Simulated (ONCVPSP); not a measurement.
# An ONCV potential for F, from input to tests

Aim: build the potential from the settings below, then test how well it stands in for the atom: other configurations, scattering, ghost states and the plane-wave cutoff that it needs.

Program: ONCVPSP 4.0.1.1 (patched build). Reference atom: LDA (Perdew-Wang 92), scalar-relativistic, spherical and spin-unpolarised. All values are calculated.

**1. Starting point**

The settings as typed:

```
element                 : fluorine (F, Z = 9)
type                    : optimised norm-conserving Vanderbilt (ONCV)
frozen core             : [He]
valence charge          : 7
reference configuration : 2s2 2p5
partial waves           : 2s: rc 0.85 bohr, ncon 4, nbas 8, qcut 5.9 1/bohr, 2 projectors, debl 1.2 Ha; 2p: rc 1.40 bohr, ncon 5, nbas 10, qcut 9.3 1/bohr, 2 projectors, debl 2.5 Ha
local potential         : polynomial inside 0.65 bohr (lpopt 5, dvloc0 2 Ha)
core correction         : Teter function, fcfact 4.25, rcfact 1.65
```

The nodes and maxima of the atom's own shells, from an earlier all-electron run, set the scale for the radii.

All-electron outer shells of the reference configuration (LDA (PZ), scalar-relativistic, ld1.x):

```json
{"shell": "1s", "level (eV)": "-658.96", "outermost node (bohr)": "–", "outermost maximum (bohr)": "0.12"}
{"shell": "2s", "level (eV)": "-29.65", "outermost node (bohr)": "0.24", "outermost maximum (bohr)": "0.77"}
{"shell": "2p", "level (eV)": "-11.29", "outermost node (bohr)": "–", "outermost maximum (bohr)": "0.71"}
```

**2. Generation**

The input, F.dat:

```
# ATOM AND REFERENCE CONFIGURATION
# atsym  z   nc   nv     iexc    psfile
  F 9.00    1    2  -001012      upf
#
#   n    l    f
    1    0    2.00
    2    0    2.00
    2    1    5.00
#
# PSEUDOPOTENTIAL AND OPTIMIZATION
# lmax
    1
#
#   l,   rc,      ep,       ncon, nbas, qcut
    0    0.85    0.00    4    8    5.90
    1    1.40    0.00    5   10    9.30
#
# LOCAL POTENTIAL
# lloc, lpopt,  rc(5),   dvloc0
    4    5    0.65    2.00
#
# VANDERBILT-KLEINMAN-BYLANDER PROJECTORs
# l, nproj, debl
    0    2    1.20
    1    2    2.50
#
# MODEL CORE CHARGE
# icmod, fcfact, rcfact
    3    4.25    1.65
#
# LOG DERIVATIVE ANALYSIS
# epsh1, epsh2, depsh
   -3.00    5.00    0.02
#
# OUTPUT GRID
# rlmax, drl
    6.00    0.01
#
# TEST CONFIGURATIONS
# ncnf
    4
# nvcnf
#   n    l    f
    2
    2    0    2.00
    2    1    4.00
#
    2
    2    0    2.00
    2    1    3.00
#
    2
    2    0    2.00
    2    1    2.00
#
    2
    2    0    2.00
    2    1    4.50
#
```

Launch:

```sh
$ oncvpsp.x < F.dat > F.out
```

The output, F.out (without the consistency checks and plot data):

```text
ONCVPSP  (Optimized Norm-Conservinng Vanderbilt PSeudopotential)
scalar-relativistic version 4.0.1.1, modified

#   n    l    f        energy (Ha)
    1    0    2.00    -2.4215805E+01
    2    0    2.00    -1.0895829E+00
    2    1    5.00    -4.1509348E-01

Reference configufation results
  iterations    19
  all-electron total energy (Ha)   -9.91888721D+01

Begin loop to  construct optimized pseudo wave functions
and semi-local pseudopoentials for all angular momenta

   Wellstate for l =  0  n =  3
     eigenvalue =   0.1104
     asymptotic potential =   0.6104
     half-point radius =  7.0922

Calculating optimized projector #   1

 for l=   0

    Fraction of norm inside rc  0.425368
    Optimizing pswf for qcut=   5.89 a_B^-1,  ecut=  17.35 Ha
    Residual kinetic energy error=  2.31D-02 Ha

    Energy error per electron        Cutoff
         Ha          eV             Ha
         0.01000     0.27211       28.77
         0.00100     0.02721      208.51
         0.00010     0.00272      249.63
         0.00001     0.00027      339.58

Calculating optimized projector #   2

 for l=   0

    Fraction of norm inside rc  0.028254
    Optimizing pswf for qcut=   5.89 a_B^-1,  ecut=  17.35 Ha
    Residual kinetic energy error=  2.06D-03 Ha

    Energy error per electron        Cutoff
         Ha          eV             Ha
         0.01000     0.27211        4.44
         0.00100     0.02721       23.20
         0.00010     0.00272      120.41
         0.00001     0.00027      312.11

   Wellstate for l =  1  n =  4
     eigenvalue =   2.0849
     asymptotic potential =   2.5849
     half-point radius =  3.3466

Calculating optimized projector #   1

 for l=   1

    Fraction of norm inside rc  0.746599
    Optimizing pswf for qcut=   9.29 a_B^-1,  ecut=  43.18 Ha
    Residual kinetic energy error=  3.74D-05 Ha

    Energy error per electron        Cutoff
         Ha          eV             Ha
         0.01000     0.27211       28.03
         0.00100     0.02721       34.85
         0.00010     0.00272       40.44
         0.00001     0.00027      105.57

Calculating optimized projector #   2

 for l=   1

    Fraction of norm inside rc  0.097480
    Optimizing pswf for qcut=   9.29 a_B^-1,  ecut=  43.18 Ha
    Residual kinetic energy error=  9.58D-05 Ha

    Energy error per electron        Cutoff
         Ha          eV             Ha
         0.01000     0.27211       27.92
         0.00100     0.02721       36.28
         0.00010     0.00272       43.42
         0.00001     0.00027      125.56

Construct Vanderbilt / Kleinmman-Bylander projectors

B matrix Hermiticity error, ll=   0
   1   2    4.4510E-05

  Orthonormal projector coefficients  8.5617E+02  8.0638E+00

B matrix Hermiticity error, ll=   1
   1   2   -1.2198E-04

  Orthonormal projector coefficients -3.4574E+00 -1.4453E+00

Model core correction analysis
  based on d2Exc/dn_idn_j

d2excae - all-electron derivatives

   -5.259464D-02   -4.621382D-02
   -4.621484D-02   -4.506321D-02

d2excps - pseudofunction derivatives with no core correction

   -5.335439D-02   -4.927769D-02
   -4.927833D-02   -4.730066D-02

rms 2nd derivative error    2.467572E-03

rmatch, rhocmatch    0.3336   17.0706

Teter function model core charge with specified parameters

d2excps - pseudofunction derivatives with core correction

   -4.965363D-02   -4.647785D-02
   -4.647834D-02   -4.481132D-02

rms 2nd derivative error    1.487627E-03

Pseudoatom total energy  -23.913466

Diagnostic tests using Vanderbilt-Kleinman-Bylander pseudopotentials
  1 or more projectors used as specified by nproj input data

   l    rcore       rmatch      e in        delta e   norm test  slope test

   0   0.8532584   0.8791652  -1.0895829  -0.0000265   1.0000629   1.0001160
   0   0.8532584   0.8791652   0.1104171   0.0000008   1.0001764   1.0001764

   1   1.4018870   1.4444513  -0.4150935  -0.0000032   1.0000456   1.0000558
   1   1.4018870   1.4444513   2.0849065   0.0000265   1.0001171   1.0001171

 Testing for bound ghosts
   n   l    E NL Schr. Eq   E Basis Diag.   E Cutoff

   1   0       -1.089609       -1.056322    358.42

   2   1       -0.415097       -0.412077    254.25

 Testing for highly-localized positive-energy ghosts
       l    <radius>/rc     E Basis Diag.   E Cutoff

       0        0.347140     1064.192784    358.42  WARNING - GHOST(+)

Test configuration 0

   n   l     f        eae           eps        diff
   1   0  2.0000  -24.21580463
   2   0  2.0000   -1.08958287   -1.08960940   -2.65D-05
   2   1  5.0000   -0.41509348   -0.41509665   -3.16D-06

    Total energies and differences
      AE_ref= -9.91888721D+01  AE_tst= -9.91888721D+01  dif=  0.00D+00
      PS_ref= -2.39134665D+01  PS_tst= -2.39134665D+01  dif= -1.42D-14
      PSP excitation error=  1.42D-14

Test configuration 1

   n   l     f        eae           eps        diff
   1   0  2.0000  -24.97733168
   2   0  2.0000   -1.73003278   -1.73069773   -6.65D-04
   2   1  4.0000   -1.04586209   -1.04272444    3.14D-03

    Total energies and differences
      AE_ref= -9.91888721D+01  AE_tst= -9.84701333D+01  dif=  7.19D-01
      PS_ref= -2.39134665D+01  PS_tst= -2.31958246D+01  dif=  7.18D-01
      PSP excitation error=  1.10D-03

Test configuration 2

   n   l     f        eae           eps        diff
   1   0  2.0000  -25.93603064
   2   0  2.0000   -2.48476370   -2.48350472    1.26D-03
   2   1  3.0000   -1.80514109   -1.79143576    1.37D-02

    Total energies and differences
      AE_ref= -9.91888721D+01  AE_tst= -9.70546157D+01  dif=  2.13D+00
      PS_ref= -2.39134665D+01  PS_tst= -2.17878400D+01  dif=  2.13D+00
      PSP excitation error=  8.63D-03

Test configuration 3

   n   l     f        eae           eps        diff
   1   0  2.0000  -27.07676834
   2   0  2.0000   -3.33555757   -3.32705051    8.51D-03
   2   1  2.0000   -2.67718527   -2.64048335    3.67D-02

    Total energies and differences
      AE_ref= -9.91888721D+01  AE_tst= -9.48224572D+01  dif=  4.37D+00
      PS_ref= -2.39134665D+01  PS_tst= -1.95795490D+01  dif=  4.33D+00
      PSP excitation error=  3.25D-02

Test configuration 4

   n   l     f        eae           eps        diff
   1   0  2.0000  -24.57046056
   2   0  2.0000   -1.39382408   -1.39432988   -5.06D-04
   2   1  4.5000   -0.71295680   -0.71202520    9.32D-04

    Total energies and differences
      AE_ref= -9.91888721D+01  AE_tst= -9.89084297D+01  dif=  2.80D-01
      PS_ref= -2.39134665D+01  PS_tst= -2.36331940D+01  dif=  2.80D-01
      PSP excitation error=  1.70D-04
```

It took 3.6 s on 1 thread of Neoverse-N1, shared host.

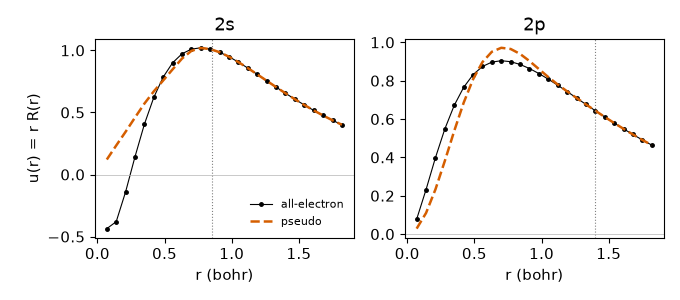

Bound waves of the atom and their pseudo partners (2s, 2p), with the matching radii dotted. The curves join 26 sampled radii.

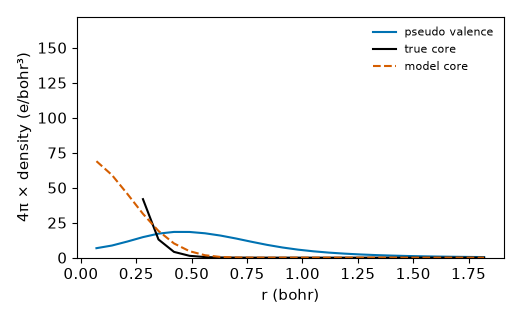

Valence density, true core and model core. The true core is left out near the nucleus, where the program caps it.

**3. Transferability, from the output's test configurations**

The tests as a table, with energies relative to 2s2 2p5.

```tsv
valence configuration	charge	ΔE all-electron (eV)	error AE − PS (meV)
2s2 2p4	+1	19.558	+30
2s2 2p3	+2	58.076	+235
2s2 2p2	+3	118.816	+884
2s2 2p4.5	+0.5	7.631	+4.6
```

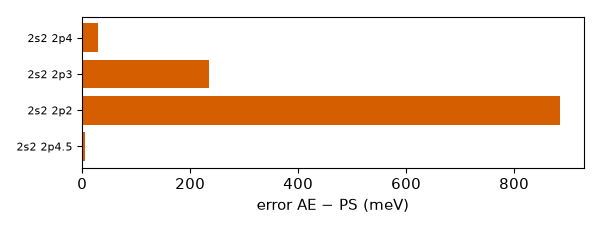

Error of the potential in each test configuration.

**4. Logarithmic derivatives**

Taken from the files of the generation run. The phase is arctan(r·R′/R) of the radial function R, unwrapped, with energies in Ha. A pole is an energy at which the radial function vanishes at the test radius. The pseudo phase is shifted by a multiple of π to meet the all-electron one at the reference energy. Levels narrower than the energy grid can be missing from the poles. The last column is the largest difference on the grid between −0.5 and +0.5 Ha.

```tsv
channel	radius (bohr)	reference (Ha)	poles AE	poles PS	window around the reference with phases within 0.05 rad (Ha)	largest difference near zero (rad)
s	0.86	-1.09	none	none	the whole range	0.000
p	1.42	-0.42	0.36	0.36	the whole range	0.000
```

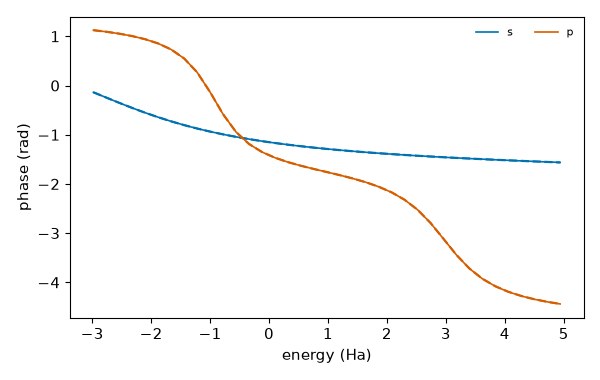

Phases by channel: all-electron solid, pseudo dashed.

**5. Plane-wave cutoff and ghosts**

From the same output: the cutoffs (Ha) at which the residual kinetic energy of the hardest occupied pseudo-wave falls to 1 and 0.1 mHa per electron are 209 Ha and 250 Ha.

The program's own ghost test: no bound ghost flagged; GHOST(+) flagged for s at 28958.2 eV.

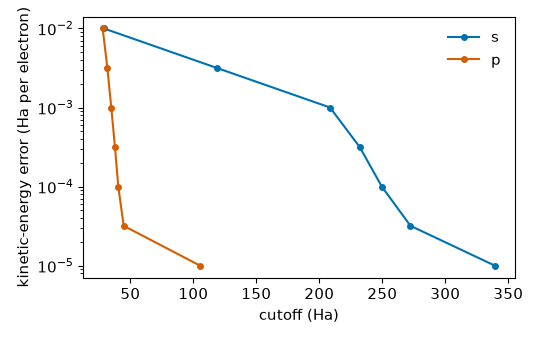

Convergence profile of the first projector's wave in each channel.

**6. Summary of results**

| quantity | value |
| --- | --- |
| cutoffs for 1 and 0.1 mHa per electron, occupied waves | 209 Ha and 250 Ha |
| bound ghosts | none found |
| GHOST(+) flags | none at low energy (1 near or above the test basis's cutoff) |
| largest test error (AE − PS) | +884 meV, for 2s2 2p2 |
| largest phase difference near zero energy, channels read | 0.000 rad |
| rms error of d²Exc/dn², without and with the model core | 2.47 and 1.49 mHa |

What this shows: By total energies transferability is poor: the largest error is 884 meV on 118.8 eV, for 2s2 2p2. That test lies far up in energy; among those under 40 eV, nearer to bonding, the largest error is 30 meV. It counts as very hard, with 209 Ha needed at the looser tolerance. At the looser tolerance the 2s wave is the slowest; 2p needs 35 Ha. The program's ghost test flags no bound state. Near zero energy the phases of the channels with partial waves agree within 0.001 rad. These are tests on the free atom; a crystal test is still owed.
